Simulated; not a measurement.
# Tl (bcc type): how the settings move a single-point run

How sensitive is a single-point run of Tl (bcc type) to its settings? A reference run comes first, then one run with altered input.

Method: reference: DFT, LDA, all-electron PAW with datasets made for the crystal, scalar-relativistic.

1 further run of the same task is left out (it didn't finish). Runs told in other sessions of the task aren't counted.

## 1. The structure to begin with

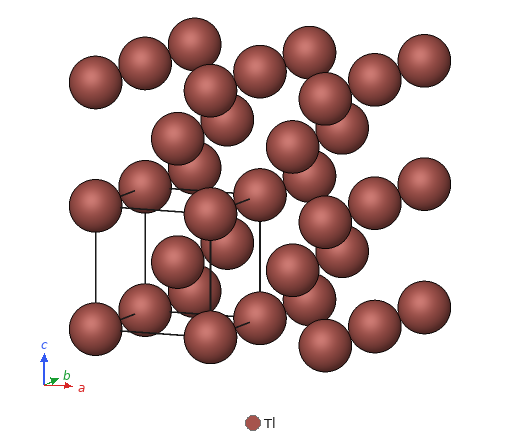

Start, viewed slightly off an axis; thallium brown. 2×2×2 cells are drawn. Atoms on the faces are drawn again on the opposite ones. The cell drawn here is the conventional one.

Coordinates:

```cif
data_structure
_symmetry_space_group_name_H-M 'P 1'
_symmetry_Int_Tables_number 1
_cell_length_a 3.1708
_cell_length_b 3.1708
_cell_length_c 3.1708
_cell_angle_alpha 109.471
_cell_angle_beta 109.471
_cell_angle_gamma 109.471
_cell_volume 24.54
loop_
_atom_site_label
_atom_site_type_symbol
_atom_site_fract_x
_atom_site_fract_y
_atom_site_fract_z
_atom_site_occupancy
Tl1 Tl 0.00000 0.00000 0.00000 1
```

## 2. Reference

input.yaml reads:

```yaml
crystal:
  lattice:
    - [-1.8306778819, 1.8306778819, 1.8306778819]
    - [1.8306778819, -1.8306778819, 1.8306778819]
    - [1.8306778819, 1.8306778819, -1.8306778819]
  atoms:
    - { symbol: Tl, position: [0.0, 0.0, 0.0] }
kpoints:
  mp_grid: { grid: [14, 14, 14] }
scf:
  occupations: { method: fermi_dirac, width: 0.1 }
hamiltonian:
  xc: lda
  pseudopotentials: { kind: all_electron, datasets: crystal }
output:
  forces: true
  stress: true
  eigenvalues: true
```

Launch:

```sh
$ dft run input.yaml --threads 1 --pin off --max-ram 2048MiB --backend cpu --events-out ev --progress --plain --runs-dir out
```

Excerpt of the output:

```text
[...]
Basis set: ecut = 260 eV, 225 PW (Γ)
[...]
k-points: 104 of 2744
[...]
SCF iter   1: F=—  HF=-550478.943514 eV  |F-HF|=—  |Δ(HF+E_count)|=         —  Δρ=2.63e-2  dr2=2.00e-1  ethr=1.62e-3  ⟨swp⟩=3.7  Hψ=6547  notcnv=0
preconditioner: auto → Kerker (q_TF=auto, 2.454 Å⁻¹)  [metal: Δε(μ)=0.085 eV  Ē_g=18.194 eV  σ=0.100 eV  W_gap=0.21  n_scr=12 (ndim 8)  ℏωp=27.0 eV  f_vac=0.000  D(μ)=0.36/eV (n_scr^D=0)]
SCF iter   2: F=—  HF=-550478.887398 eV  |F-HF|=—  |Δ(HF+E_count)|=   5.61e-2  Δρ=1.56e-2  dr2=7.55e-2  ethr=1.54e-3  ⟨swp⟩=2.0  Hψ=2044  notcnv=0
[...]
SCF iter   7: F=—  HF=-550478.844569 eV  |F-HF|=—  |Δ(HF+E_count)|=   1.65e-8  Δρ=2.06e-5  dr2=1.25e-7  ethr=5.71e-9  ⟨swp⟩=2.0  Hψ=1838  notcnv=0
SCF iter   8: F=-550478.844569 eV  HF=-550478.844569 eV  |F-HF|=7.45e-9  |Δ(HF+E_count)|=   6.98e-9  Δρ=4.66e-6  dr2=4.02e-9  ethr=9.63e-10  ⟨swp⟩=3.0  Hψ=2141  notcnv=0
[...]
SCF converged after 8 iterations
Free energy (F): -550478.844568 eV
[...]
E sigma→0 (E₀):  -550478.838659 eV
[...]
Fermi energy:    18.486293 eV
[...]
  P = ⅓ Tr σ = 6.0337 GPa (60.337 kbar)
[...]
```

Run time: 7.9 s. Hardware: 1 thread of Arm Neoverse V1, shared host; peak memory 0.32 GiB.

## 3. Variant: occupations.width 0.01, n_extra_bands 16

Changes to input.yaml since step 2:

```diff
@@ -10,3 +10,4 @@
 scf:
-  occupations: { method: fermi_dirac, width: 0.1 }
+  occupations: { method: fermi_dirac, width: 0.01 }
+  n_extra_bands: 16
 hamiltonian:
```

Launch:

```sh
$ dft run input.yaml --threads 1 --pin off --max-ram 2048MiB --backend cpu --events-out ev --progress --plain --runs-dir out
```

What it wrote:

```text
hamiltonian.pseudopotentials.datasets: crystal makes datasets for this crystal and solves the spheres of its atoms anew in each pass: cutoff 260.0 eV, the density's 1040.0 eV; for an error of 0.50 meV an atom under PBE, 0.5 meV for the cell; an energy difference from a run of another recipe may be off by several times the error for the cell, under r2SCAN by more, where some 0.1 meV an atom stays at smaller errors; Tl in spheres of 1.376 Å, 13 of its electrons in bands
scf.n_extra_bands = 16 over 7 filled bands (N_el = 13.0): the run solves 23 bands
Engine: dft
Pseudopotentials: kind: all_electron
Pseudopotential: Tl, paw, valence charge 13, recommended cutoff 260 eV (normal), Koelling and Harmon's equation, gaussian nucleus
Functional definition: SPW92
  exchange = slater_x
  correlation = pw_c
Crystal: 1 atoms, lattice volume = 24.541 Å³
Basis set: ecut = 260 eV, 225 PW (Γ)
Bands: 23, of which v1, the nominal top of the filled ones, is band 7 counted from 1 (6 counted from 0)
Symmetry: 48 space group operations
Space group: Im-3m (ITA 229), of the structure as read, at distance tolerance 2.9e-5 Å
k-points: 104 of 2744
Non-local potential: Tl, projectors of the file, l = 0: 1, l = 1: 1, l = 2: 2
PAW form: soft (Blöchl's): semilocal exchange-correlation on the pseudo side does not see the compensation charge
PAW one-centre angular grid: Tl, 590 points (default); XC on its mesh's 1811 points in the sphere
Initial density: superposition of atomic densities (neutral atoms: chi_scale 0, normalization atom)
Initial wavefunctions: pseudopotential atomic-orbital guess
Functional: x = slater, c = lda
iter 1 solved again at ethr=1.55e-3 eV; its pass at ethr=1.00e-1 eV (dr2=2.02e-1 eV) is discarded
SCF iter   1: F=—  HF=-550478.936896 eV  |F-HF|=—  |Δ(HF+E_count)|=         —  Δρ=2.64e-2  dr2=2.02e-1  ethr=1.55e-3  ⟨swp⟩=3.8  Hψ=15061  notcnv=0
preconditioner: auto → none  [insulator: Δε(μ)=0.048 eV  Ē_g=31.661 eV  σ=0.010 eV  W_gap=0.80  n_scr=12 (ndim 8)  ℏωp=27.0 eV  f_vac=0.000  D(μ)=0.60/eV (n_scr^D=0)  ε∞_Penn≈1.7]
iter 2 solved again at ethr=5.39e-5 eV; its pass at ethr=1.55e-3 eV (dr2=7.00e-3 eV) is discarded
SCF iter   2: F=—  HF=-550478.847946 eV  |F-HF|=—  |Δ(HF+E_count)|=   8.89e-2  Δρ=4.79e-3  dr2=6.97e-3  ethr=5.39e-5  ⟨swp⟩=3.0  Hψ=9968  notcnv=0  defer=38
SCF iter   3: F=—  HF=-550478.837423 eV  |F-HF|=—  |Δ(HF+E_count)|=   1.05e-2  Δρ=1.20e-3  dr2=4.36e-4  ethr=5.36e-5  ⟨swp⟩=3.7  Hψ=5200  notcnv=0  defer=11
SCF iter   4: F=—  HF=-550478.837802 eV  |F-HF|=—  |Δ(HF+E_count)|=   3.80e-4  Δρ=4.35e-4  dr2=3.24e-5  ethr=3.36e-6  ⟨swp⟩=2.9  Hψ=5950  notcnv=0  defer=8
SCF iter   5: F=—  HF=-550478.837776 eV  |F-HF|=—  |Δ(HF+E_count)|=   2.63e-5  Δρ=1.46e-4  dr2=3.25e-6  ethr=2.49e-7  ⟨swp⟩=2.0  Hψ=3103  notcnv=0  defer=2
SCF iter   6: F=-550478.837774 eV  HF=-550478.837774 eV  |F-HF|=1.40e-9  |Δ(HF+E_count)|=   2.34e-6  Δρ=1.96e-6  dr2=4.28e-10  ethr=2.50e-8  ⟨swp⟩=2.2  Hψ=3094  notcnv=0  defer=2
232 of the run's printed levels, from 45.90 eV on, may lie off, as they stand: their residual norms reach 7.4 eV (residual_norms_ev in the JSON report holds each one's)
SCF 1 converged in 6 iterations: F = -550478.837773 eV  dr2 = 4.28e-10
  Residual-converged pass: ⟨swp⟩=3.0  Hψ=3703  notcnv=0  max |occ|·‖R‖ = 3.7e-6 eV (tolerance 3.7e-6 eV)  dr2=4.43e-10  dr2_onsite=6.98e-9  max |Δocc| = 7.5e-11
SCF converged after 6 iterations
Free energy (F): -550478.837773 eV
Harris-Foulkes:  -550478.837773 eV  (|F-HF|=1.40e-9)
Internal energy: -550478.837500 eV  (E = F + TS)
E sigma→0 (E₀):  -550478.837636 eV
Entropy (-TS):   -0.000274 eV (-0.274 meV/atom)
Past the cutoff: the bands carry plane waves up to 1.75 times it, of which those up to 1.5 times it add -0.000427 eV an atom, each by itself; the spheres take 0.000782 eV an atom off the energy for waves past 1.75 times it
By the cutoff:   a pressure is off by up to 0.010 GPa (1.2 times the spheres' own share and the shells' term, over an atom's volume, and 0.004 GPa: a bound that held against runs at twice the plane waves)
Past the cutoffs: a stress includes 0.0005 GPa for waves and charges beyond them, in addition to the slope of what the spheres take
In the spheres:  the bands' charges fall short by 3.7e-6 e at most (sound up to 1e-3)
Fermi energy:    18.440478 eV
--- Per-component energies (eV) ---
  The terms above E_closure are by the made datasets' own strengths, without shells solved beside the bands.
--- Forces (eV/Å), atoms counted from 1 ---
  atom   1  Tl     0.00000000    -0.00000000    -0.00000000
  max |Σ_I F_I| component: 8.01e-32 eV/Å
--- Stress (GPa, compression-positive) ---
        5.934158      -0.000000      -0.000000
        0.000000       5.934158      -0.000000
       -0.000000      -0.000000       5.934158
  P = ⅓ Tr σ = 5.9342 GPa (59.342 kbar)
--- Band table (eV; the first three rows and the last of 104) ---
  k-point 0: bands = ["6.5992", "6.5992", "6.5992", "7.2249", "7.2249", "7.2605", "30.9970", "30.9970", "30.9970", "31.1592", "31.1592", "31.1592", "35.5280", "35.5280", "36.6421", "36.6421", "36.6421", "37.2344", "48.8619", "48.8619"]
  k-point 1: bands = ["6.5850", "6.6059", "6.6457", "7.2076", "7.2251", "7.3970", "29.4895", "30.4695", "30.4904", "30.9765", "31.1431", "31.2812", "35.9862", "36.2290", "36.8521", "37.0219", "37.1539", "38.5102", "48.5812", "48.6578"]
  k-point 2: bands = ["6.5453", "6.6019", "6.7786", "7.1676", "7.2256", "7.8223", "26.7769", "29.2931", "29.4098", "30.6581", "31.1023", "31.7578", "36.2495", "37.4679", "37.7596", "38.0312", "38.2978", "41.5145", "47.0260", "48.0674"]
  k-point 103: bands = ["6.2461", "6.2461", "7.5419", "7.5419", "7.5419", "17.7914", "19.8510", "19.8510", "19.8510", "25.6681", "25.6681", "37.3902", "42.1529", "42.1529", "42.1529", "46.7876", "46.7876", "46.7876", "47.5363", "52.0740"]
```

Wall time 9.2 s (1 thread of Arm Neoverse V1, shared host); peak memory 0.36 GiB.

Changing the smearing and band count moves the energy by +1.0 meV/atom (σ→0 values). Cost: 6 SCF cycles against 8.

## 4. All runs together

```tsv
run	ending	energy change	pressure (GPa)	gap (eV)	force (eV/Å)	cycles	time
reference	converged	0	6.0	0.00	0.00	8	7.9 s
1: occupations.width 0.01, n_extra_bands 16	converged	+1.0 meV/atom (σ→0)	5.9	0.00	0.00	6	9.2 s
```

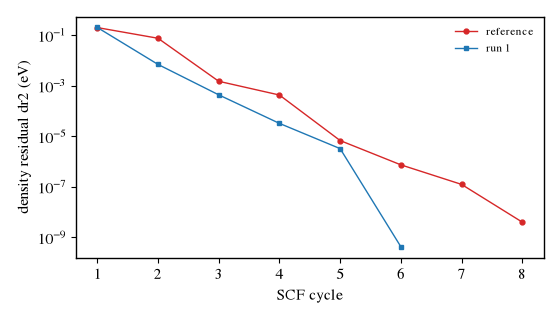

Residual by cycle in the longest SCF loop of each run; runs are numbered as in the table.

Changing the smearing and band count moves the energy by +1.0 meV/atom (σ→0 values). Cost: 6 SCF cycles against 8.
